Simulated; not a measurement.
## Cs on Nb(110): change of the work function

How does one ordered layer of Cs (hollow site) change the work function of Nb(110), and what dipole does each adsorbate carry?

Main program and level: unnamed code; plane-wave DFT, PBE, built-in PAW.

### Step 1. Set-up

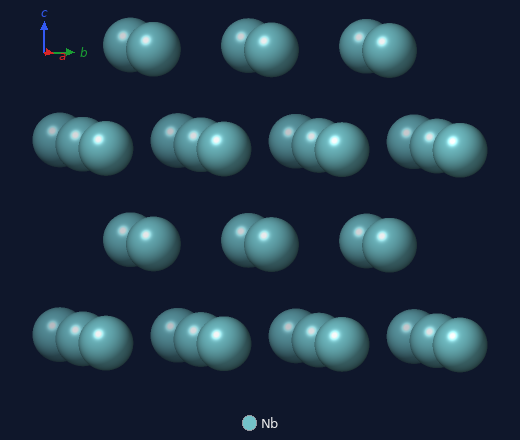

Start, viewed from the side, with the c axis up; niobium teal. 2×3×1 cells are drawn. Some periodic images of atoms are drawn too.

The cell holds 4 atoms: 4 Nb. Cell: a = 2.858 Å, b = 2.858 Å, c = 25.000 Å, α = 90.0°, β = 90.0°, γ = 70.5°. Vacuum lies along c.

### Step 2. The clean slab

The bare slab comes first, as the zero from which every change is counted. The two lowest layers are held at bulk places and the upper ones relax. The dipole correction removes the false field that a one-sided slab makes across the periodic vacuum, so each face gets a flat vacuum level of its own.

Input file input.yaml:

```yaml
crystal:
  lattice:
    - [2.3334523779, -1.65, 0.0]
    - [2.3334523779, 1.65, 0.0]
    - [0.0, 0.0, 25.0003571337]
  atoms:
    - { symbol: Nb, position: [0.0, 0.0, 0.3599948573] }
    - { symbol: Nb, position: [0.5, 0.5, 0.4533316191] }
    - { symbol: Nb, position: [0.0, 0.0, 0.5466683809] }
    - { symbol: Nb, position: [0.5, 0.5, 0.6400051427] }
kpoints:
  mp_grid: { grid: [11, 11, 1] }
hamiltonian:
  xc: pbe
scf:
  occupations: { method: fermi_dirac, width: 0.1 }
  convergence: { dr2_threshold: 1.0e-08 }
efield:
  axis: 3
  dipole_correction: true
  ramp_position: 0.97
  ramp_width: 0.06
relax:
  f_tol: 0.02
  max_steps: 60
  constraints: [{ sites: [0, 1] }]
output:
  write_potential: true
  write_density: true
  volumetric_format: npy
```

Launch:

```sh
> dft run input.yaml --threads 4 --pin off --max-ram 6144MiB --backend cpu --events-out ev --progress --plain --runs-dir out
```

Numbers of over 12 decimals in the logs are rounded to 6 here.

What it wrote:

```text
Engine: dft, aarch64-unknown-linux-gnu
Pseudopotentials: kind: paw
Pseudopotential: Nb, paw, valence charge 13, recommended cutoff 420 eV (normal), Nb.paw
Functional definition: PBE
  parameter kappa = 0.804
  parameter beta = 0.066725
  exchange = pbe_x(kappa = kappa, mu = beta*pi^2/3)
  correlation = pbe_c(beta = beta)
Crystal: 4 atoms, lattice volume = 192.513 Å³
Basis set: ecut = 420 eV, 3769 PW (Γ), exchange–correlation on 40×40×360 points (8 copies of the dense FFT grid, shifted against one another)
Bands: 32, of which v1, the nominal top of the filled ones, is band 26 counted from 1 (25 counted from 0)
Symmetry: 4 space group operations
k-points: 36 of 121
Non-local potential: Nb, projectors of the file, l = 0: 3, l = 1: 2, l = 2: 2, l = 3: 1
PAW form: soft (Blöchl's): semilocal exchange-correlation on the pseudo side does not see the compensation charge
PAW one-centre angular grid: Nb, 590 points (default); XC on 64 Gauss nodes
Initial density: superposition of atomic densities (neutral atoms: chi_scale 0, normalization atom), corrected by the library's trained network
Initial wavefunctions: pseudopotential atomic-orbital guess
Functional: x = pbe(κ = 0.804, μ = 0.219515), c = pbe(β = 0.066725)
SCF iter   1: F=—  HF=-18207.305122 eV  |F-HF|=—  |Δ(HF+E_count)|=         —  Δρ=9.53e-3  dr2=3.20e0  ethr=1.77e-3  p=0.000 e·Å  D=2.85e-14 V/Å  ΔV_dip=-0.00 eV  dr2_dipole=2.46e-7  V_vac-E_F(+/−)=4.88/4.88 eV  ⟨swp⟩=7.8  Hψ=5511  notcnv=0
efield: sawtooth ramp at fractional position 0.9700 (set: `efield.ramp_position`, or a place that a band, a saddle search or an elastic batch's reference lends), width 0.0600; the density the first Hamiltonian is built on has a dipole p = 0.000 e·Å; the dipole correction subtracts the counter field D = 2.85e-14 V/Å, which shifts the + side's vacuum level by -0.00 eV against the − side's; the planar-averaged density in the ramp window peaks in size at 3.8e-6 e/Å³
preconditioner: auto → LDOS  [metal: Δε(μ)=0.027 eV  Ē_g=3.353 eV  σ=0.100 eV  W_gap=0.07  n_scr=16 (ndim 8)  ℏωp=12.0 eV  f_vac=0.550  D(μ)=5.55/eV (n_scr^D=18)  β→1.0]
SCF iter   2: F=—  HF=-18207.205434 eV  |F-HF|=—  |Δ(HF+E_count)|=   9.97e-2  Δρ=2.37e-3  dr2=4.31e-2  ethr=1.77e-3  p=0.000 e·Å  D=4.34e-5 V/Å  ΔV_dip=-0.00 eV  dr2_dipole=4.30e-7  V_vac-E_F(+/−)=4.52/4.53 eV  ⟨swp⟩=1.9  Hψ=1509  notcnv=0
SCF iter   3: F=—  HF=-18207.205955 eV  |F-HF|=—  |Δ(HF+E_count)|=   5.22e-4  Δρ=7.17e-4  dr2=6.64e-3  ethr=8.29e-5  p=0.000 e·Å  D=6.08e-6 V/Å  ΔV_dip=-0.00 eV  dr2_dipole=3.43e-9  V_vac-E_F(+/−)=4.55/4.55 eV  ⟨swp⟩=2.5  Hψ=1665  notcnv=0
SCF iter   4: F=—  HF=-18207.205758 eV  |F-HF|=—  |Δ(HF+E_count)|=   1.97e-4  Δρ=1.83e-4  dr2=1.15e-4  ethr=1.28e-5  p=0.000 e·Å  D=4.83e-6 V/Å  ΔV_dip=-0.00 eV  dr2_dipole=6.43e-11  V_vac-E_F(+/−)=4.53/4.53 eV  ⟨swp⟩=2.1  Hψ=1514  notcnv=0
SCF iter   5: F=—  HF=-18207.205759 eV  |F-HF|=—  |Δ(HF+E_count)|=   7.82e-7  Δρ=4.39e-5  dr2=4.87e-6  ethr=2.20e-7  p=0.000 e·Å  D=1.77e-6 V/Å  ΔV_dip=-0.00 eV  dr2_dipole=1.40e-10  V_vac-E_F(+/−)=4.53/4.53 eV  ⟨swp⟩=2.9  Hψ=2026  notcnv=0
SCF iter   6: F=—  HF=-18207.205616 eV  |F-HF|=—  |Δ(HF+E_count)|=   1.43e-4  Δρ=1.62e-5  dr2=5.65e-7  ethr=9.36e-9  p=0.000 e·Å  D=9.65e-7 V/Å  ΔV_dip=-0.00 eV  dr2_dipole=1.03e-13  V_vac-E_F(+/−)=4.53/4.53 eV  ⟨swp⟩=2.6  Hψ=2134  notcnv=0
SCF iter   7: F=—  HF=-18207.205616 eV  |F-HF|=—  |Δ(HF+E_count)|=   3.90e-7  Δρ=5.69e-6  dr2=1.97e-7  ethr=1.09e-9  p=0.000 e·Å  D=3.14e-7 V/Å  ΔV_dip=-0.00 eV  dr2_dipole=5.66e-12  V_vac-E_F(+/−)=4.53/4.53 eV  ⟨swp⟩=2.5  Hψ=2112  notcnv=0
SCF iter   8: F=-18207.205616 eV  HF=-18207.205616 eV  |F-HF|=1.47e-8  |Δ(HF+E_count)|=   3.00e-8  Δρ=1.50e-6  dr2=6.77e-9  ethr=1.92e-11  p=0.000 e·Å  D=1.66e-7 V/Å  ΔV_dip=-0.00 eV  dr2_dipole=4.43e-13  V_vac-E_F(+/−)=4.53/4.53 eV  ⟨swp⟩=8.8  Hψ=9054  notcnv=0
SCF 1 converged in 8 iterations: F = -18207.205616 eV  dr2 = 6.77e-9
  greatest PAW one-centre occupation: 0.998 electrons in one spin orbital (limit 2), on the Nb atom at site 1 (counted from 0), in its partial waves of l = 0
relax step   1: F+E_penalty+E_count = -18207.20561635 eV  Δ(F+E_penalty+E_count) = +0.000e0 eV  max|allowed force component| = 4.320e-1 eV/Å  Δτ_max = 0.0000 Å  (8 SCF iters, accepted)
Initial density: handed on by an earlier stage of this run
Initial wavefunctions: those handed on with the density
iter 1 solved again at ethr=1.01e-3 eV; its pass at ethr=3.10e-3 eV (dr2=5.26e-1 eV) is discarded
SCF iter   1: F=—  HF=-18207.243006 eV  |F-HF|=—  |Δ(HF+E_count)|=         —  Δρ=7.87e-3  dr2=6.10e-1  ethr=1.01e-3  p=0.000 e·Å  D=4.74e-7 V/Å  ΔV_dip=-0.00 eV  dr2_dipole=3.47e-2  V_vac-E_F(+/−)=4.55/4.55 eV  ⟨swp⟩=1.3  Hψ=4218  notcnv=0
efield: sawtooth ramp at fractional position 0.9700 (set: `efield.ramp_position`, or a place that a band, a saddle search or an elastic batch's reference lends), width 0.0600; the density the first Hamiltonian is built on has a dipole p = 0.000 e·Å; the dipole correction subtracts the counter field D = 4.74e-7 V/Å, which shifts the + side's vacuum level by -0.00 eV against the − side's; the planar-averaged density in the ramp window peaks in size at 1.8e-6 e/Å³
preconditioner: auto → LDOS  [metal: Δε(μ)=0.025 eV  Ē_g=3.380 eV  σ=0.100 eV  W_gap=0.06  n_scr=16 (ndim 8)  ℏωp=12.0 eV  f_vac=0.554  D(μ)=5.05/eV (n_scr^D=16)  β→1.0]
SCF iter   2: F=—  HF=-18207.211273 eV  |F-HF|=—  |Δ(HF+E_count)|=   3.17e-2  Δρ=3.77e-3  dr2=9.41e-2  ethr=1.01e-3  p=0.009 e·Å  D=8.23e-3 V/Å  ΔV_dip=-0.21 eV  dr2_dipole=4.48e-3  V_vac-E_F(+/−)=4.33/4.54 eV  ⟨swp⟩=2.9  Hψ=1780  notcnv=0
SCF iter   3: F=—  HF=-18207.203972 eV  |F-HF|=—  |Δ(HF+E_count)|=   7.30e-3  Δρ=1.72e-3  dr2=2.63e-2  ethr=1.81e-4  p=0.003 e·Å  D=3.26e-3 V/Å  ΔV_dip=-0.08 eV  dr2_dipole=1.81e-6  V_vac-E_F(+/−)=4.46/4.54 eV  ⟨swp⟩=3.1  Hψ=2260  notcnv=0
SCF iter   4: F=—  HF=-18207.200350 eV  |F-HF|=—  |Δ(HF+E_count)|=   3.62e-3  Δρ=4.64e-4  dr2=2.02e-3  ethr=5.06e-5  p=0.004 e·Å  D=4.06e-3 V/Å  ΔV_dip=-0.10 eV  dr2_dipole=2.57e-5  V_vac-E_F(+/−)=4.44/4.54 eV  ⟨swp⟩=2.1  Hψ=1587  notcnv=0
SCF iter   5: F=—  HF=-18207.200201 eV  |F-HF|=—  |Δ(HF+E_count)|=   1.49e-4  Δρ=9.45e-5  dr2=5.42e-5  ethr=3.88e-6  p=0.005 e·Å  D=4.40e-3 V/Å  ΔV_dip=-0.11 eV  dr2_dipole=9.87e-7  V_vac-E_F(+/−)=4.43/4.54 eV  ⟨swp⟩=2.1  Hψ=1535  notcnv=0
SCF iter   6: F=—  HF=-18207.200208 eV  |F-HF|=—  |Δ(HF+E_count)|=   7.62e-6  Δρ=2.58e-5  dr2=4.52e-6  ethr=1.04e-7  p=0.005 e·Å  D=4.34e-3 V/Å  ΔV_dip=-0.11 eV  dr2_dipole=1.53e-6  V_vac-E_F(+/−)=4.43/4.53 eV  ⟨swp⟩=2.5  Hψ=1805  notcnv=0
[...]
SCF iter   2: F=—  HF=-18207.226476 eV  |F-HF|=—  |Δ(HF+E_count)|=   1.02e-2  Δρ=1.83e-3  dr2=2.03e-2  ethr=3.38e-4  p=-0.000 e·Å  D=-1.77e-4 V/Å  ΔV_dip=0.00 eV  dr2_dipole=3.52e-3  V_vac-E_F(+/−)=4.53/4.53 eV  ⟨swp⟩=2.1  Hψ=1701  notcnv=0
SCF iter   3: F=—  HF=-18207.225718 eV  |F-HF|=—  |Δ(HF+E_count)|=   7.58e-4  Δρ=9.16e-4  dr2=7.50e-3  ethr=3.91e-5  p=0.003 e·Å  D=2.41e-3 V/Å  ΔV_dip=-0.06 eV  dr2_dipole=6.14e-5  V_vac-E_F(+/−)=4.47/4.53 eV  ⟨swp⟩=3.2  Hψ=2217  notcnv=0
SCF iter   4: F=—  HF=-18207.224712 eV  |F-HF|=—  |Δ(HF+E_count)|=   1.01e-3  Δρ=3.13e-4  dr2=8.81e-4  ethr=1.44e-5  p=0.002 e·Å  D=2.02e-3 V/Å  ΔV_dip=-0.05 eV  dr2_dipole=1.89e-5  V_vac-E_F(+/−)=4.48/4.53 eV  ⟨swp⟩=2.1  Hψ=1544  notcnv=0
SCF iter   5: F=—  HF=-18207.224610 eV  |F-HF|=—  |Δ(HF+E_count)|=   1.02e-4  Δρ=8.07e-5  dr2=5.57e-5  ethr=1.69e-6  p=0.002 e·Å  D=1.75e-3 V/Å  ΔV_dip=-0.04 eV  dr2_dipole=4.87e-7  V_vac-E_F(+/−)=4.49/4.53 eV  ⟨swp⟩=2.3  Hψ=1579  notcnv=0
SCF iter   6: F=—  HF=-18207.224606 eV  |F-HF|=—  |Δ(HF+E_count)|=   4.16e-6  Δρ=1.70e-5  dr2=2.18e-6  ethr=1.07e-7  p=0.002 e·Å  D=1.74e-3 V/Å  ΔV_dip=-0.04 eV  dr2_dipole=4.27e-7  V_vac-E_F(+/−)=4.49/4.53 eV  ⟨swp⟩=2.2  Hψ=1677  notcnv=0
SCF iter   7: F=—  HF=-18207.224457 eV  |F-HF|=—  |Δ(HF+E_count)|=   1.49e-4  Δρ=4.37e-6  dr2=4.10e-8  ethr=4.20e-9  p=0.002 e·Å  D=1.73e-3 V/Å  ΔV_dip=-0.04 eV  dr2_dipole=2.97e-10  V_vac-E_F(+/−)=4.49/4.53 eV  ⟨swp⟩=2.4  Hψ=1954  notcnv=0
SCF iter   8: F=-18207.224457 eV  HF=-18207.224457 eV  |F-HF|=9.66e-9  |Δ(HF+E_count)|=   6.00e-8  Δρ=1.29e-6  dr2=3.04e-9  ethr=1.92e-11  p=0.002 e·Å  D=1.73e-3 V/Å  ΔV_dip=-0.04 eV  dr2_dipole=3.88e-13  V_vac-E_F(+/−)=4.49/4.53 eV  ⟨swp⟩=10.1  Hψ=8454  notcnv=0
SCF 3 converged in 8 iterations: F = -18207.224457 eV  dr2 = 3.04e-9
relax step   3: F+E_penalty+E_count = -18207.22445713 eV  Δ(F+E_penalty+E_count) = -1.884e-2 eV  max|allowed force component| = 2.341e-2 eV/Å  Δτ_max = 0.0571 Å  (8 SCF iters, accepted)
SCF iter   1: F=—  HF=-18207.224866 eV  |F-HF|=—  |Δ(HF+E_count)|=         —  Δρ=6.46e-4  dr2=5.72e-3  ethr=7.82e-5  p=0.002 e·Å  D=1.73e-3 V/Å  ΔV_dip=-0.04 eV  dr2_dipole=5.83e-4  V_vac-E_F(+/−)=4.49/4.53 eV  ⟨swp⟩=1.8  Hψ=1867  notcnv=0
efield: sawtooth ramp at fractional position 0.9700 (set: `efield.ramp_position`, or a place that a band, a saddle search or an elastic batch's reference lends), width 0.0600; the density the first Hamiltonian is built on has a dipole p = 0.002 e·Å; the dipole correction subtracts the counter field D = 1.73e-3 V/Å, which shifts the + side's vacuum level by -0.04 eV against the − side's; the planar-averaged density in the ramp window peaks in size at 8.6e-7 e/Å³
preconditioner: auto → LDOS  [metal: Δε(μ)=0.006 eV  Ē_g=3.328 eV  σ=0.100 eV  W_gap=0.01  n_scr=16 (ndim 8)  ℏωp=12.0 eV  f_vac=0.551  D(μ)=5.25/eV (n_scr^D=16)  β→1.0]
SCF iter   2: F=—  HF=-18207.224659 eV  |F-HF|=—  |Δ(HF+E_count)|=   2.07e-4  Δρ=1.62e-4  dr2=1.58e-4  ethr=1.10e-5  p=0.002 e·Å  D=2.09e-3 V/Å  ΔV_dip=-0.05 eV  dr2_dipole=6.48e-6  V_vac-E_F(+/−)=4.48/4.53 eV  ⟨swp⟩=1.1  Hψ=1442  notcnv=0
SCF iter   3: F=—  HF=-18207.224660 eV  |F-HF|=—  |Δ(HF+E_count)|=   1.79e-6  Δρ=8.67e-5  dr2=6.37e-5  ethr=3.05e-7  p=0.002 e·Å  D=1.85e-3 V/Å  ΔV_dip=-0.05 eV  dr2_dipole=6.18e-6  V_vac-E_F(+/−)=4.49/4.53 eV  ⟨swp⟩=3.5  Hψ=2378  notcnv=0
SCF iter   4: F=—  HF=-18207.224658 eV  |F-HF|=—  |Δ(HF+E_count)|=   1.87e-6  Δρ=1.98e-5  dr2=1.95e-6  ethr=1.22e-7  p=0.002 e·Å  D=1.91e-3 V/Å  ΔV_dip=-0.05 eV  dr2_dipole=6.77e-8  V_vac-E_F(+/−)=4.48/4.53 eV  ⟨swp⟩=2.1  Hψ=1571  notcnv=0
SCF iter   5: F=—  HF=-18207.224507 eV  |F-HF|=—  |Δ(HF+E_count)|=   1.51e-4  Δρ=5.15e-6  dr2=1.68e-7  ethr=3.76e-9  p=0.002 e·Å  D=1.90e-3 V/Å  ΔV_dip=-0.05 eV  dr2_dipole=2.13e-8  V_vac-E_F(+/−)=4.48/4.53 eV  ⟨swp⟩=2.3  Hψ=1867  notcnv=0
SCF iter   6: F=—  HF=-18207.224508 eV  |F-HF|=—  |Δ(HF+E_count)|=   6.32e-8  Δρ=1.86e-6  dr2=1.27e-8  ethr=3.23e-10  p=0.002 e·Å  D=1.89e-3 V/Å  ΔV_dip=-0.05 eV  dr2_dipole=2.78e-11  V_vac-E_F(+/−)=4.48/4.53 eV  ⟨swp⟩=2.4  Hψ=1789  notcnv=0
SCF iter   7: F=-18207.224508 eV  HF=-18207.224508 eV  |F-HF|=1.71e-9  |Δ(HF+E_count)|=   1.13e-8  Δρ=6.45e-7  dr2=1.62e-9  ethr=1.92e-11  p=0.002 e·Å  D=1.89e-3 V/Å  ΔV_dip=-0.05 eV  dr2_dipole=2.65e-10  V_vac-E_F(+/−)=4.48/4.53 eV  ⟨swp⟩=9.9  Hψ=7944  notcnv=0
SCF 4 converged in 7 iterations: F = -18207.224508 eV  dr2 = 1.62e-9
relax step   4: F+E_penalty+E_count = -18207.22450756 eV  Δ(F+E_penalty+E_count) = -5.043e-5 eV  max|allowed force component| = 6.365e-3 eV/Å  Δτ_max = 0.0102 Å  (7 SCF iters, accepted)
NSCF: frozen V_eff on 36 k-points
the band table was solved once a step of the walk had ended and its energy, with any forces and stress, was formed, with the checks that follow a solve (5504 applications of the Hamiltonian). They found nothing against the state; the energy, forces and stress were not computed again (output.eigenvalues in the input reference)
WARN: The output density's exchange-correlation potential varies sharply where the density is thin. Do not read a vacuum level from v_tot or v_xc, or from such a field of the output density. On a cell that repeats whose density bears no net charge and no dipole along the vacuum's axis use v_es (v_loc + v_h of the components); under efield.dipole_correction with no amplitude use v_es + v_field, which holds any externa [...]
SCF converged after 7 iterations
Free energy (F): -18207.224508 eV
Harris-Foulkes:  -18207.224508 eV  (|F-HF|=1.71e-9)
Internal energy: -18207.049825 eV  (E = F + TS)
E sigma→0 (E₀):  -18207.137166 eV
Entropy (-TS):   -0.174683 eV (-43.671 meV/atom)
Fermi energy:    4.002784 eV
Dipole field:    D = 0.001864 V/Å  (p = 0.001984 e·Å, saw-weighted, corrected)
Work function:   Φ+ = 4.4851 eV   Φ− = 4.5317 eV
Levels:          The Fermi level and band energies are counted from a zero that moves with the ramp; work functions are not
--- Per-component energies (eV) ---
  E_band       = -991.022649
  E_kinetic    = 1575.243257
  E_local      = -56409.949376  (includes V_loc(G=0)·N_el)
  E_nonlocal   = 481.652767
  E_hartree    = 27320.615748
  E_xc         = -699.426025
  E_vxc        = -848.092034  (∫ρ·V_xc dr)
  E_paw        = -12294.015018  (= ΣΔE_a)
  E_vpaw       = -431.108752  (= ΣTr[D̂ρ^β])
  E_aug_tail   = 0.000027  (compensation charges beyond the density's cutoff)
  E_efield     = 0.000002  (sawtooth field / dipole correction)
  E_vefield    = 0.000924  (∫n·V_field dr)
  E_ewald      = 21818.828793
  E_smearing   = -0.174683  (= −TS)
  E_closure    = 0.000000  (closes the sum)
  Σ components = -18207.224508   (vs F -18207.224508, Δ=0.00e0)
--- Forces (eV/Å), atoms counted from 1 ---
  atom   1  Nb     0.00000000     0.00000000     0.37911248
  atom   2  Nb     0.00000000     0.00000000    -0.38987372
  atom   3  Nb     0.00000000     0.00000000     0.00439573
  atom   4  Nb     0.00000000     0.00000000     0.00636541
  max |Σ_I F_I| component: 1.05e-7 eV/Å
--- Band table (eV; the first three rows and the last of 36) ---
  k-point 0: bands = [... 22 lower, 3.4633, 3.5103, 3.6844, 4.0713, 4.1754, 4.6362, 4.6630, 5.7048, ... 2 higher]
  k-point 1: bands = [... 22 lower, 3.3794, 3.4679, 3.6416, 3.9903, 4.2794, 4.3705, 4.7471, 5.2229, ... 2 higher]
  k-point 2: bands = [... 22 lower, 3.1658, 3.3250, 3.5708, 3.6814, 3.8095, 4.3389, 4.9238, 5.1158, ... 2 higher]
  k-point 35: bands = [... 22 lower, 2.5917, 3.3361, 3.6353, 5.2136, 5.4972, 6.3287, 6.4209, 6.6436, ... 2 higher]
--- Relaxed structure (4 steps of the walk, 3 accepted, 0 SCFs on fresh bases) ---
  F+E_penalty+E_count = -18207.22450756 eV   max|allowed force component| = 6.365e-3 eV/Å
  atoms:
    - { symbol: Nb, position: [0.0, 0.0, 0.359995] }
    - { symbol: Nb, position: [0.5, 0.5, 0.4533316191] }
    - { symbol: Nb, position: [0.0, 0.0, 0.547843] }
    - { symbol: Nb, position: [0.5, 0.5, 0.637312] }
```

Run time: 48 s. Hardware: 4 threads of Arm Neoverse N1, shared host; peak memory 0.54 GiB.

Relaxation path:

```csv
step,energy less that of the first step (eV),largest force component (eV/Å)
1,0.0000,0.4320
2,0.0056,0.6145
3,-0.0188,0.0234
4,-0.0189,0.0064
```

Relaxation step 2 was tried and not accepted.

Forces are held to the 4 operations that the run works with; a distortion that breaks them can't arise in this run.

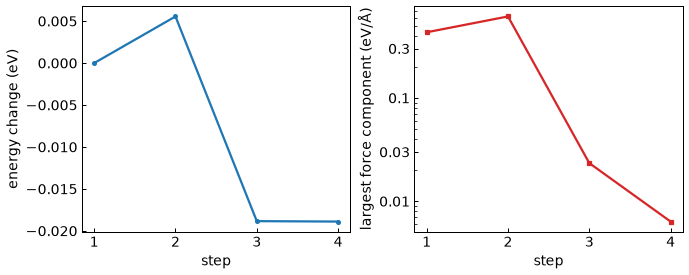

Energy and largest force along the relaxation.

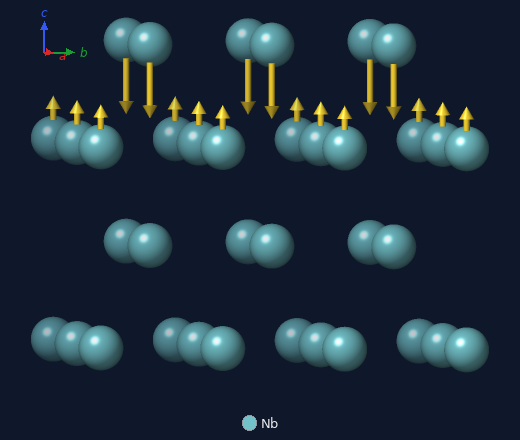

Displacements in the relaxation, exaggerated; the longest in the cell stands for 0.07 Å. 2×3×1 cells are drawn. Some periodic images of atoms are drawn too.

The atoms that moved most (Å):

```csv
atom,dx,dy,dz,length
Nb4,0.000,0.000,-0.067,0.067
Nb3,0.000,0.000,0.029,0.029
```

Final coordinates:

```xyz
4
Lattice="2.3335 -1.6500 0.0000 2.3335 1.6500 0.0000 0.0000 0.0000 25.0004" Properties=species:S:1:pos:R:3
Nb    0.0000    0.0000    9.0000
Nb    2.3335    0.0000   11.3335
Nb    0.0000    0.0000   13.6963
Nb    2.3335    0.0000   15.9330
```

Numbers from this step:

```yaml
energy_at_zero_smearing: -18207.1372 eV
work_function_upper_face: 4.485 eV
work_function_lower_face: 4.532 eV
dipole_along_the_normal: 0.001984 e·Å
step_between_the_vacuum_levels: -0.04661 eV
```

Running mean over 2.333 Å of the planar mean; the ramp of the sawtooth is left out. The electron's electrostatic potential energy less the Fermi level by z:

```csv
z (Å),electron's electrostatic potential energy less the Fermi level (eV)
4,4.53
6,4.34
8,-5.86
10,-10.9
12,-10.8
14,-11.2
16,-11.1
18,2.99
20,4.47
```

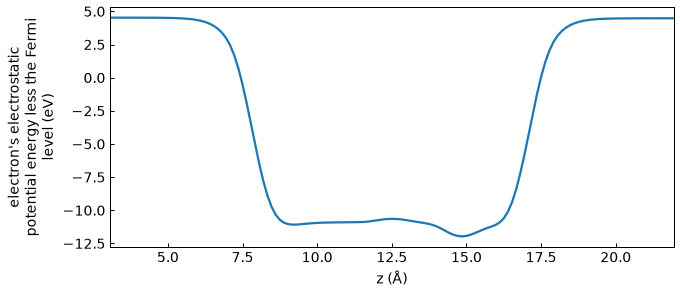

Electron's electrostatic potential energy less the Fermi level, plotted against z.

The relaxation took 4 steps and lowered the energy by 0.019 eV; the largest force on the free atoms ends at 0.0064 eV/Å.

The work function of the upper face is 4.49 eV.

[end of part 1 of 5]

[Logs are printed without paths, hosts, clocks, repeated set-up lines and the standing remarks that a program may print on its own settings, such as how far it seeks lower states.]

[Hosts, paths, dates, database ids (printed as entryN), source tags and the programs' standing remarks are cut or masked in the printed files.]

[Maps of the electrostatic potential energy from the program leave out the sawtooth potential of an applied field or a dipole correction, so their vacuum need not be flat; planar profiles and work functions include it.]
